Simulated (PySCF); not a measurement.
**NMR shielding calculation of C5H11OP**

The run: NMR shielding calculation of C5H11OP, SMILES CP(C)(=O)C1CC1. Method and program: GIAO PBE0/pcSseg-1 NMR shielding, non-relativistic, IEF-PCM chloroform (PySCF 2.14.0).

The geometry comes from this level: GFN2-xTB. It belongs to a series of runs on one base structure; here: solvent chloroform; PBE0/pcSseg-1; guess sap; level_shift 0.2. Figures and captions count atoms from 1; the log counts them from 0 in places.

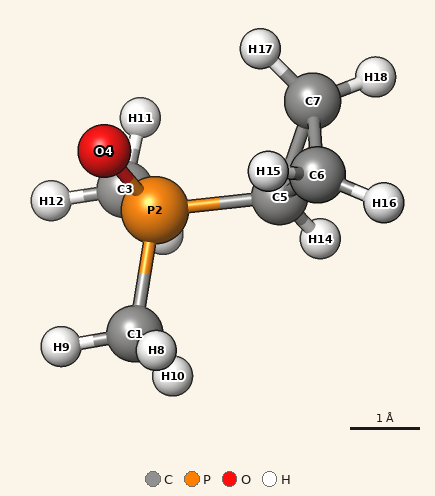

*The structure as given in the input (ball-and-stick view, seen at a tilt; atoms are numbered from 1 in the order of the input).*

Bond lengths as drawn: C–C 1.49 to 1.50 Å, C–H 1.08 to 1.09 Å, C–P 1.82 to 1.83 Å and O–P 1.47 Å.

**Results in brief**

```csv
quantity,value
outcome,converged
total energy,−613.252563 hartree
HOMO,−7.69 eV
LUMO,1.30 eV
dipole moment,4.83 D
"isotropic shielding, C",167.4 to 185.3 ppm
"isotropic shielding, P",302.3 ppm
"isotropic shielding, O",268.5 ppm
"isotropic shielding, H",30.1 to 31.1 ppm
hardware,"1 CPU thread, shared host"
wall time,16 s
peak memory,1.2 GiB
```

Settings chosen away from the usual ones: solvent chloroform; PBE0/pcSseg-1; guess sap; level_shift 0.2.

**Input**
```
{"job": {"kind": "nmr", "xc": "PBE0", "basis": "pcSseg-1", "solvent": "chloroform", "pop": true, "scf": {"guess": "sap", "level_shift": 0.2}}, "charge": 0, "multiplicity": 1}
C     -1.524922    -1.525187     0.001272
P     -0.628224    -0.005112     0.498471
C     -1.653911     1.382779    -0.120910
O     -0.353251     0.067751     1.937982
C      0.867897     0.015875    -0.540216
C      2.068569    -0.653242     0.059935
C      2.005189     0.833458    -0.004343
H     -0.917420    -2.381597     0.287705
H     -2.461350    -1.560852     0.555017
H     -1.722265    -1.551769    -1.065660
H     -1.126305     2.310698     0.091453
H     -2.592171     1.380598     0.430939
H     -1.848211     1.302926    -1.185718
H      0.721501    -0.036686    -1.610397
H      1.937792    -1.110677     1.030101
H      2.746748    -1.179444    -0.595287
H      1.832922     1.360281     0.923163
H      2.638652     1.356518    -0.705163
```

The first line tells a small driver script what to run in PySCF; the rest is the geometry in Å.

Run as:
```bash
OMP_NUM_THREADS=1 python <driver script> task.json out
```

**The program's output**
```
final grid: 138272 points
cycle   1  E = -610.7896880584  dE = -9.336e-01  |g| = 3.150e+00  |ddm| = 5.658e+00
cycle   2  E = -604.0154770844  dE =  6.774e+00  |g| = 6.197e+00  |ddm| = 7.479e+00
cycle   3  E = -612.8772340577  dE = -8.862e+00  |g| = 1.181e+00  |ddm| = 5.542e+00
cycle   4  E = -613.1744811695  dE = -2.972e-01  |g| = 6.428e-01  |ddm| = 1.274e+00
cycle   5  E = -613.2410278619  dE = -6.655e-02  |g| = 2.100e-01  |ddm| = 4.595e-01
cycle   6  E = -613.2507492939  dE = -9.721e-03  |g| = 8.656e-02  |ddm| = 2.291e-01
cycle   7  E = -613.2524907877  dE = -1.741e-03  |g| = 1.094e-02  |ddm| = 1.197e-01
cycle   8  E = -613.2525521821  dE = -6.139e-05  |g| = 5.280e-03  |ddm| = 3.655e-02
cycle   9  E = -613.2525612458  dE = -9.064e-06  |g| = 1.784e-03  |ddm| = 1.219e-02
cycle  10  E = -613.2525623811  dE = -1.135e-06  |g| = 5.976e-04  |ddm| = 4.556e-03
cycle  11  E = -613.2525625363  dE = -1.553e-07  |g| = 2.449e-04  |ddm| = 1.777e-03
cycle  12  E = -613.2525625622  dE = -2.587e-08  |g| = 7.414e-05  |ddm| = 6.527e-04
cycle  13  E = -613.2525625653  dE = -3.146e-09  |g| = 2.512e-05  |ddm| = 2.564e-04
cycle  14  E = -613.2525625657  dE = -3.936e-10  |g| = 6.599e-06  |ddm| = 9.440e-05
level shift removed, Fock matrix diagonalised once more
converged SCF energy = -613.2525625657

GIAO shielding tensors (ppm)
atom      isotropic    diamagn.    paramagn.     s11        s22        s33       span
  0 C      167.370     256.991     -89.621    150.545    160.640    190.926     40.381
  1 P      302.327     966.450    -664.123    236.763    244.571    425.648    188.886
  2 C      167.385     256.974     -89.589    150.536    160.688    190.932     40.396
  3 O      268.450     398.623    -130.172    170.244    315.345    319.763    149.520
  4 C      175.302     258.501     -83.199    144.072    159.740    222.095     78.024
  5 C      185.341     254.363     -69.022    160.269    181.409    214.345     54.076
  6 C      185.324     254.350     -69.026    160.283    181.424    214.265     53.982
  7 H       30.146      31.536      -1.390     25.779     29.049     35.611      9.832
  8 H       30.163      29.804       0.359     26.370     27.742     36.377     10.007
  9 H       30.595      32.084      -1.490     26.984     28.286     36.515      9.531
 10 H       30.145      31.519      -1.374     25.783     29.033     35.620      9.838
 11 H       30.161      29.797       0.364     26.368     27.746     36.370     10.002
 12 H       30.594      32.078      -1.484     26.978     28.286     36.516      9.538
 13 H       31.055      34.427      -3.371     24.597     28.212     40.357     15.760
 14 H       30.997      32.314      -1.317     24.590     29.239     39.162     14.572
 15 H       30.966      30.993      -0.028     25.264     25.797     41.835     16.571
 16 H       30.997      32.309      -1.312     24.591     29.232     39.167     14.575
 17 H       30.966      30.988      -0.022     25.263     25.798     41.837     16.574
```

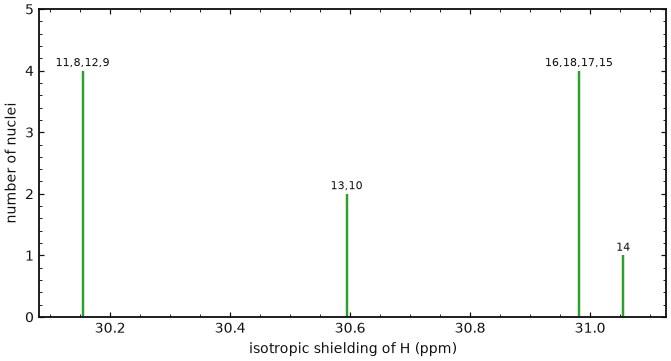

*Isotropic shieldings of the hydrogen nuclei in this fixed geometry, labelled by atom number; shielding grows to the right, so chemical shift grows to the left.*

The least shielded is H11 (30.1 ppm), the most shielded H14 (31.1 ppm).

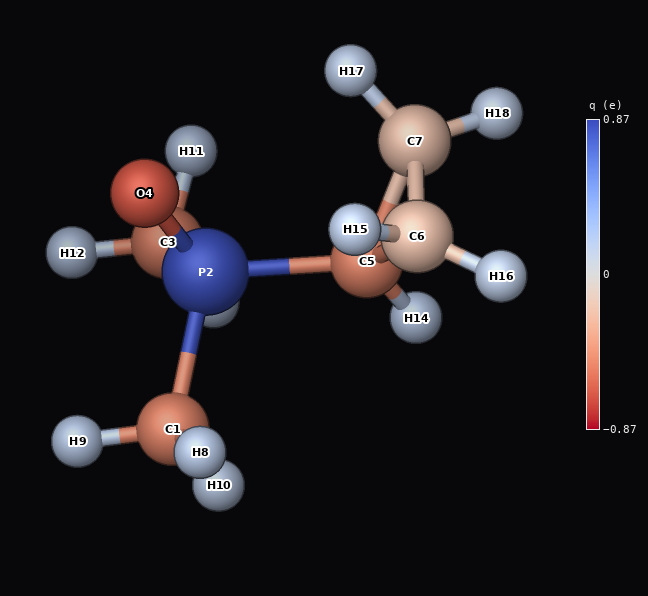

*Mulliken charges, as the colour of each atom (ball-and-stick view, seen at a tilt; atoms are numbered from 1 in the order of the input; Mulliken charges depend strongly on the basis).*

By element: C −0.48 to −0.20, P +0.83, O −0.67 and H +0.14 to +0.16 e.

Hardware: one thread of AMD EPYC 9R45. The machine was shared with other jobs.
